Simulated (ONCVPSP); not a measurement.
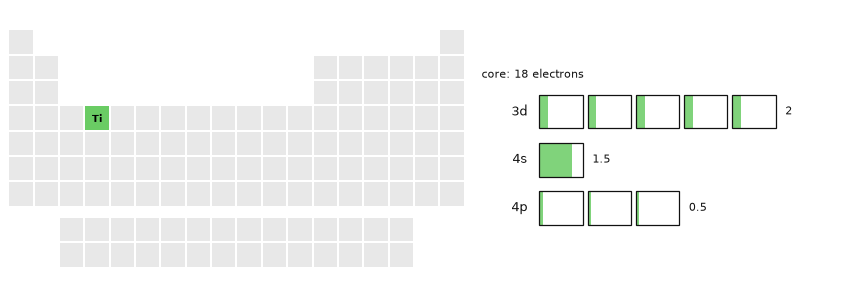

Fig. 1: Left, the place of titanium in the periodic table; right, the valence shells of the reference configuration: a box for each of the 2l + 1 orbitals, shaded by the share of the shell that is filled, with the electron count at the right.

Ti: pseudopotential generation

System: titanium (Ti, Z = 22), core [Ar], reference valence 3d2 4s1.5 4p0.5, valence charge 4.
Method: ONCV potential, PBEsol, scalar-relativistic, made with ONCVPSP 4.0.1.

### Input file
```
# ATOM AND REFERENCE CONFIGURATION
# atsym  z   nc   nv     iexc    psfile
  Ti 22.00    5    3  -116133      upf
#
#   n    l    f
    1    0    2.00
    2    0    2.00
    2    1    6.00
    3    0    2.00
    3    1    6.00
    3    2    2.00
    4    0    1.50
    4    1    0.50
#
# PSEUDOPOTENTIAL AND OPTIMIZATION
# lmax
    3
#
#   l,   rc,      ep,       ncon, nbas, qcut
    0    2.55    0.00    4    7    2.00
    1    2.90    0.00    3    7    2.80
    2    2.30    0.00    4    9    5.50
    3    3.15    0.16    3    7    3.30
#
# LOCAL POTENTIAL
# lloc, lpopt,  rc(5),   dvloc0
    4    5    2.10    0.00
#
# VANDERBILT-KLEINMAN-BYLANDER PROJECTORs
# l, nproj, debl
    0    2    3.80
    1    2    1.70
    2    3    1.80
    3    2    1.30
#
# MODEL CORE CHARGE
# icmod, fcfact, rcfact
    3    3.75    1.75
#
# LOG DERIVATIVE ANALYSIS
# epsh1, epsh2, depsh
   -2.00    5.00    0.02
#
# OUTPUT GRID
# rlmax, drl
    6.00    0.01
#
# TEST CONFIGURATIONS
# ncnf
    4
# nvcnf
#   n    l    f
    3
    3    2    2.00
    4    0    2.00
    4    1    0.00
#
    3
    3    2    2.00
    4    0    1.00
    4    1    0.00
#
    3
    3    2    2.00
    4    0    0.00
    4    1    0.00
#
    3
    3    2    2.50
    4    0    1.50
    4    1    0.00
#
```

Hardware: 1 CPU thread, shared host.

Run as:
```bash
oncvpsp.x < Ti.dat > Ti.out
```

### Log (extracts)
```
ONCVPSP  (Optimized Norm-Conservinng Vanderbilt PSeudopotential)
scalar-relativistic version 4.0.1

#   n    l    f        energy (Ha)
    1    0    2.00    -1.7873384E+02
    2    0    2.00    -1.9730477E+01
    2    1    6.00    -1.6338240E+01
    3    0    2.00    -2.3202108E+00
    3    1    6.00    -1.4501145E+00
    3    2    2.00    -1.8019565E-01
    4    0    1.50    -1.7905819E-01
    4    1    0.50    -6.5356502E-02

Reference configufation results
  iterations    23
  all-electron total energy (Ha)   -8.52542933D+02

Begin loop to  construct optimized pseudo wave functions
and semi-local pseudopoentials for all angular momenta

   Wellstate for l =  0  n =  7
     eigenvalue =   3.6209
     asymptotic potential =   4.1209
     half-point radius =  4.3996

Calculating optimized projector #   1

 for l=   0

    Fraction of norm inside rc  0.246774
    Optimizing pswf for qcut=   2.00 a_B^-1,  ecut=   2.00 Ha
    Residual kinetic energy error=  3.83D-03 Ha

    Energy error per electron        Cutoff
         Ha          eV             Ha
         0.01000     0.27211        1.43
         0.00100     0.02721        3.45
         0.00010     0.00272       13.18
         0.00001     0.00027       17.04

Calculating optimized projector #   2

 for l=   0

    Fraction of norm inside rc  0.156622
    Optimizing pswf for qcut=   2.00 a_B^-1,  ecut=   2.00 Ha
    Residual kinetic energy error=  7.26D-01 Ha

    Energy error per electron        Cutoff
         Ha          eV             Ha
         0.01000     0.27211       10.18
         0.00100     0.02721       21.73
         0.00010     0.00272       25.47
         0.00001     0.00027       28.49

   Wellstate for l =  1  n =  6
     eigenvalue =   1.6346
     asymptotic potential =   2.1346
     half-point radius =  5.1819

Calculating optimized projector #   1

 for l=   1

    Fraction of norm inside rc  0.155226
    Optimizing pswf for qcut=   2.81 a_B^-1,  ecut=   3.93 Ha
    Residual kinetic energy error=  7.94D-06 Ha

    Energy error per electron        Cutoff
         Ha          eV             Ha
         0.01000     0.27211        0.47
         0.00100     0.02721        1.32
         0.00010     0.00272        2.93
         0.00001     0.00027        4.02

Calculating optimized projector #   2

 for l=   1

    Fraction of norm inside rc  0.189758
    Optimizing pswf for qcut=   2.81 a_B^-1,  ecut=   3.93 Ha
    Residual kinetic energy error=  1.05D-02 Ha

    Energy error per electron        Cutoff
         Ha          eV             Ha
         0.01000     0.27211        3.81
         0.00100     0.02721        6.46
         0.00010     0.00272       13.82
         0.00001     0.00027       22.62

   Wellstate for l =  2  n =  5
     eigenvalue =   1.6198
     asymptotic potential =   2.1198
     half-point radius =  4.0897

   Wellstate for l =  2  n =  6
     eigenvalue =   3.4198
     asymptotic potential =   3.9198
     half-point radius =  3.8577

Calculating optimized projector #   1

 for l=   2

    Fraction of norm inside rc  0.818439
    Optimizing pswf for qcut=   5.50 a_B^-1,  ecut=  15.15 Ha
    Residual kinetic energy error=  3.82D-04 Ha

    Energy error per electron        Cutoff
         Ha          eV             Ha
         0.01000     0.27211       11.78
         0.00100     0.02721       14.18
         0.00010     0.00272       37.06
         0.00001     0.00027       59.98

Calculating optimized projector #   2

 for l=   2

    Fraction of norm inside rc  0.269631
    Optimizing pswf for qcut=   5.50 a_B^-1,  ecut=  15.15 Ha
    Residual kinetic energy error=  6.63D-03 Ha

    Energy error per electron        Cutoff
         Ha          eV             Ha
         0.01000     0.27211       14.54
         0.00100     0.02721       39.57
         0.00010     0.00272       72.43
         0.00001     0.00027       87.99

Calculating optimized projector #   3

 for l=   2

    Fraction of norm inside rc  0.195206
    Optimizing pswf for qcut=   5.50 a_B^-1,  ecut=  15.15 Ha
    Residual kinetic energy error=  4.86D-02 Ha

    Energy error per electron        Cutoff
         Ha          eV             Ha
         0.01000     0.27211       17.84
         0.00100     0.02721       38.78
         0.00010     0.00272       77.16
         0.00001     0.00027       87.24

   Wellstate for l =  3  n =  4
     eigenvalue =   0.1600
     asymptotic potential =   0.6600
     half-point radius = 13.3641

   Wellstate for l =  3  n =  6
     eigenvalue =   1.4600
     asymptotic potential =   1.9600
     half-point radius =  6.4916

Calculating optimized projector #   1

 for l=   3

    Fraction of norm inside rc  0.011456
    Optimizing pswf for qcut=   3.29 a_B^-1,  ecut=   5.43 Ha
    Residual kinetic energy error=  1.26D-06 Ha

    Energy error per electron        Cutoff
         Ha          eV             Ha
         0.01000     0.27211        0.50
         0.00100     0.02721        1.13
         0.00010     0.00272        2.53
         0.00001     0.00027        4.11

Calculating optimized projector #   2

 for l=   3

    Fraction of norm inside rc  0.254881
    Optimizing pswf for qcut=   3.29 a_B^-1,  ecut=   5.43 Ha
    Residual kinetic energy error=  6.34D-03 Ha

    Energy error per electron        Cutoff
         Ha          eV             Ha
         0.01000     0.27211        4.96
         0.00100     0.02721        9.25
         0.00010     0.00272       25.95
         0.00001     0.00027       37.66

Construct Vanderbilt / Kleinmman-Bylander projectors

B matrix Hermiticity error, ll=   0
   1   2    8.1382E-05

  Orthonormal projector coefficients  5.2439E+00  9.5381E-01

B matrix Hermiticity error, ll=   1
   1   2   -3.5709E-05

  Orthonormal projector coefficients  2.1057E+00  2.6336E-01

B matrix Hermiticity error, ll=   2
   1   2   -8.4829E-05
   1   3    1.0053E-04
   2   3    1.0655E-04

  Orthonormal projector coefficients -6.2855E+00 -3.8293E+00 -1.4865E+00

B matrix Hermiticity error, ll=   3
   1   2   -3.5258E-06

  Orthonormal projector coefficients -1.2791E+00 -6.8567E-01

Model core correction analysis
  based on d2Exc/dn_idn_j

d2excae - all-electron derivatives

   -2.346505D-02   -1.058807D-02   -5.285600D-03
   -1.058420D-02   -3.081762D-02   -2.450393D-02
   -5.282541D-03   -2.449423D-02   -2.902284D-02

d2excps - pseudofunction derivatives with no core correction

   -6.768266D-02   -1.399791D-02   -6.334439D-03
   -1.399678D-02   -3.182304D-02   -2.468222D-02
   -6.333176D-03   -2.467347D-02   -2.887483D-02

rms 2nd derivative error    1.483903E-02

rmatch, rhocmatch    1.9504    0.2511

Teter function model core charge with specified parameters

d2excps - pseudofunction derivatives with core correction

   -4.741870D-02   -9.257207D-03   -4.594047D-03
   -9.256494D-03   -2.414134D-02   -2.130872D-02
   -4.591858D-03   -2.130297D-02   -2.727267D-02

rms 2nd derivative error    8.474118E-03

Pseudoatom total energy   -3.263235

Diagnostic tests using Vanderbilt-Kleinman-Bylander pseudopotentials
  1 or more projectors used as specified by nproj input data

   l    rcore       rmatch      e in        delta e   norm test  slope test

   0   2.5528297   2.6303391  -0.1790582  -0.0000002   1.0000059   1.0000002
   0   2.5528297   2.6303391   3.6209418   0.0000595   0.9999508   0.9999508

   1   2.9119065   3.0003182  -0.0653565  -0.0000012   0.9999929   1.0000389
   1   2.9119065   3.0003182   1.6346435  -0.0000415   1.0001748   1.0001748

   2   2.3059834   2.3759980  -0.1801957  -0.0000003   1.0000472   1.0000511
   2   2.3059834   2.3759980   1.6198043   0.0000141   1.0000997   1.0000997
   2   2.3059834   2.3759980   3.4198043   0.0000049   1.0001871   1.0001871

   3   3.1662788   3.2624139   0.1600000  -0.0000324   0.9999913   0.9999913
   3   3.1662788   3.2624139   1.4600000   0.0000090   1.0001967   1.0001967

 Testing for bound ghosts
   n   l    E NL Schr. Eq   E Basis Diag.   E Cutoff

   1   0       -0.179058       -0.174221     28.54

   2   1       -0.065358       -0.055502     25.92

   3   2       -0.180196       -0.179582    104.28

 Testing for highly-localized positive-energy ghosts
       l    <radius>/rc     E Basis Diag.   E Cutoff

       0        0.285197        3.204826     28.54  WARNING - GHOST(+)

Test configuration 0

   n   l     f        eae           eps        diff
   1   0  2.0000 -178.73383942
   2   0  2.0000  -19.73047719
   2   1  6.0000  -16.33823955
   3   0  2.0000   -2.32021081
   3   1  6.0000   -1.45011451
   3   2  2.0000   -0.18019565   -0.18019599   -3.39D-07
   4   0  1.5000   -0.17905819   -0.17905835   -1.67D-07
   4   1  0.5000   -0.06535650   -0.06535770   -1.19D-06

    Total energies and differences
      AE_ref= -8.52542933D+02  AE_tst= -8.52542933D+02  dif=  0.00D+00
      PS_ref= -3.26323515D+00  PS_tst= -3.26323515D+00  dif=  0.00D+00
      PSP excitation error=  0.00D+00

Test configuration 1

   n   l     f        eae           eps        diff
   1   0  2.0000 -178.70836883
   2   0  2.0000  -19.70611200
   2   1  6.0000  -16.31382009
   3   0  2.0000   -2.29502604
   3   1  6.0000   -1.42495524
   3   2  2.0000   -0.15712130   -0.15658706    5.34D-04
   4   0  2.0000   -0.16453684   -0.16393808    5.99D-04

    Total energies and differences
      AE_ref= -8.52542933D+02  AE_tst= -8.52599170D+02  dif= -5.62D-02
      PS_ref= -3.26323515D+00  PS_tst= -3.31931734D+00  dif= -5.61D-02
      PSP excitation error= -1.54D-04

Test configuration 2

   n   l     f        eae           eps        diff
   1   0  2.0000 -178.98008383
   2   0  2.0000  -19.97235531
   2   1  6.0000  -16.58053709
   3   0  2.0000   -2.56309153
   3   1  6.0000   -1.69321455
   3   2  2.0000   -0.41841945   -0.42096037   -2.54D-03
   4   0  1.0000   -0.38038838   -0.38624918   -5.86D-03

    Total energies and differences
      AE_ref= -8.52542933D+02  AE_tst= -8.52328722D+02  dif=  2.14D-01
      PS_ref= -3.26323515D+00  PS_tst= -3.04721692D+00  dif=  2.16D-01
      PSP excitation error= -1.81D-03

Test configuration 3

   n   l     f        eae           eps        diff
   1   0  2.0000 -179.30288400
   2   0  2.0000  -20.28745678
   2   1  6.0000  -16.89629159
   3   0  2.0000   -2.87844081
   3   1  6.0000   -2.00796049
   3   2  2.0000   -0.72114731   -0.73350247   -1.24D-02

    Total energies and differences
      AE_ref= -8.52542933D+02  AE_tst= -8.51833664D+02  dif=  7.09D-01
      PS_ref= -3.26323515D+00  PS_tst= -2.53689399D+00  dif=  7.26D-01
      PSP excitation error= -1.71D-02

Test configuration 4

   n   l     f        eae           eps        diff
   1   0  2.0000 -178.64022398
   2   0  2.0000  -19.62598716
   2   1  6.0000  -16.23480739
   3   0  2.0000   -2.22542071
   3   1  6.0000   -1.35857284
   3   2  2.5000   -0.10664055   -0.10717565   -5.35D-04
   4   0  1.5000   -0.14894896   -0.14891240    3.66D-05

    Total energies and differences
      AE_ref= -8.52542933D+02  AE_tst= -8.52586304D+02  dif= -4.34D-02
      PS_ref= -3.26323515D+00  PS_tst= -3.30665539D+00  dif= -4.34D-02
      PSP excitation error=  4.96D-05
```

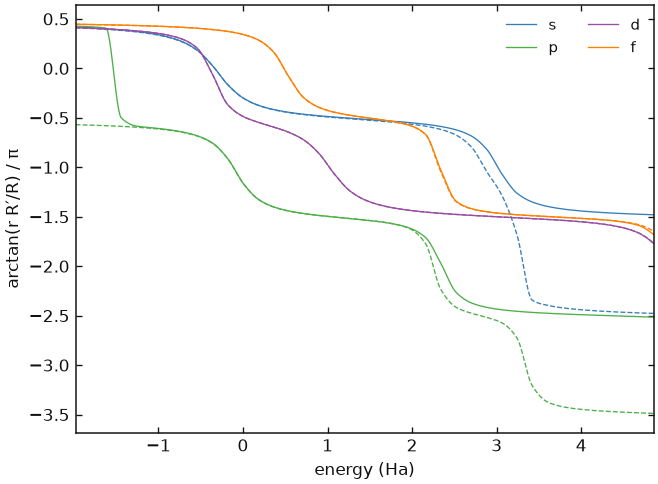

Fig. 2: Unwrapped phase arctan(r R′/R) in units of π against energy, all-electron (solid) and pseudo (dashed); the pseudo phase is matched to the all-electron one at the reference energy. Here R(r) is the radial function. A near-vertical step is a level narrower than the spacing of the points behind the curves.

- Ghost states: Going away from the reference energies, the phases part by more than π/2 in: s at about 3.3 Ha (above its reference energy, pseudo phase lower, at the flagged ghost); p at about 3.3 Ha (above its reference energy, pseudo phase lower); p at about -1.5 Ha (below its reference energy, pseudo phase lower, at the 3p core level, which only the all-electron atom has). Such a step is either a state that only one of the two atoms has or an ordinary level shifted in energy. The separate test gives: no bound ghost flagged; GHOST(+) flagged for s at 87.2 eV.
- Range over which the phases agree within 0.05 rad: s: up to about 2.0 Ha; p: between about -1.3 and 2.0 Ha; d: over the whole range drawn; f: up to about 2.3 Ha.

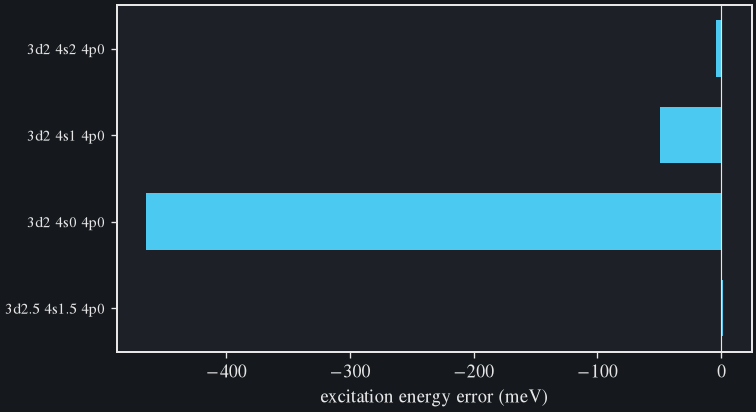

Fig. 3: Errors, all-electron minus pseudo, of the energies of valence configurations relative to the unpolarised reference 3d2 4s1.5 4p0.5.

- Worst configuration: 3d2 4s0 4p0 (charge +2): the error is -465 meV on an all-electron energy of +19.30 eV relative to the reference, or 2.4 %.

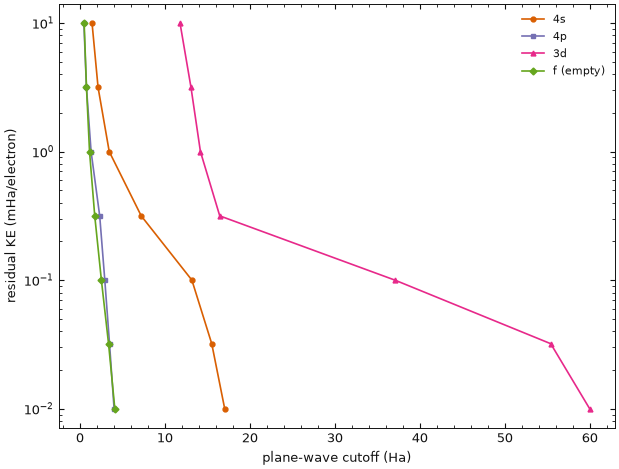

Fig. 4: Residual kinetic energy of the pseudo-waves (the first of each channel, and further valence shells) beyond the plane-wave cutoff, as the generator prints it.

- Cutoffs for the occupied states: 14 Ha for 1 mHa and 37 Ha for 0.1 mHa per electron. The first is set by 3d.
- Cutoffs for 1 mHa per electron: 3d: 14 Ha; 4s: 3.5 Ha; 4p: 1.3 Ha; f (empty): 1.1 Ha.
- Hardest wave at 1 mHa per electron: 3d, with rc = 2.30 bohr and qcut = 5.5 1/bohr. The optimisation minimises, but can't always remove, the kinetic energy above qcut²/2 = 15.1 Ha, and a larger rc would as a rule soften the wave at some cost in transferability.

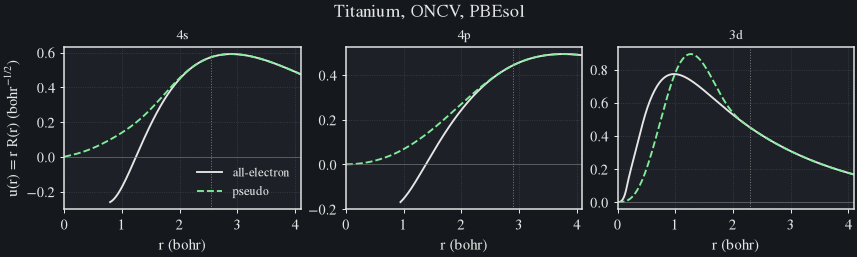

Fig. 5: All-electron valence functions (solid) with their pseudo partners (dashed). Dotted lines mark the matching radii. The innermost oscillations of some all-electron curves aren't drawn. Pseudo-waves: 4s has no node; 4p has no node; 3d has no node.

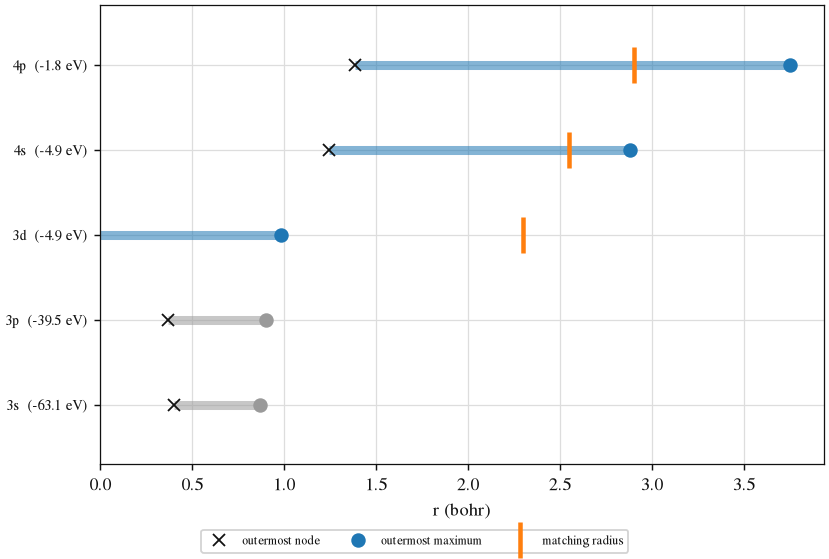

Fig. 6: Outer shells of the all-electron reference atom: each bar runs from the outermost node (or the nucleus) to the outermost maximum of u(r); the tick is the radius chosen for the pseudo-wave. Shells without a tick have no pseudo-wave of their own. Levels, nodes and maxima are from ld1.x, scalar-relativistic.

- Radii against the shells: 3d: 2.30 bohr, outside the maximum; 4s: 2.55 bohr, between node and maximum; 4p: 2.90 bohr, between node and maximum.

### Key numbers

- outcome: generated, with a spurious state above the valence levels
- cutoffs needed: 14 Ha and 37 Ha (the cutoffs at which the residual kinetic energy of the hardest occupied pseudo-wave falls to 1 and 0.1 mHa per electron)
- ghost test: no bound ghost flagged; GHOST(+) flagged for s at 87.2 eV
- largest excitation error: -465 meV (all-electron minus pseudo) for 3d2 4s0 4p0, out of 4 test configurations
- rms error of d²Exc/dni dnj: 14.84 mHa without and 8.47 mHa with the model core
- clearest signs, in the scattering phases, of states that the all-electron atom lacks: s near 3.2 Ha
- range over which the phases arctan(r R′/R) at the test radius agree within 0.05 rad (a looser test near the poles than one of phase shifts): s: up to about 2.0 Ha; p: between about -1.3 and 2.0 Ha; d: over the whole range computed; f: up to about 2.3 Ha
- wall time: 6.4 s

### Notes

The scattering phases show an s state near 3.2 Ha, 3.4 Ha above the channel's reference energy, that the all-electron atom lacks; it spoils states at that energy. An excitation error of 465 meV in its own tests makes this a poorly transferable potential. The scattering phases part by more than π/2 and stay apart in p from about 3.3 Ha: a level there is either far displaced or one that only the pseudo-atom has.
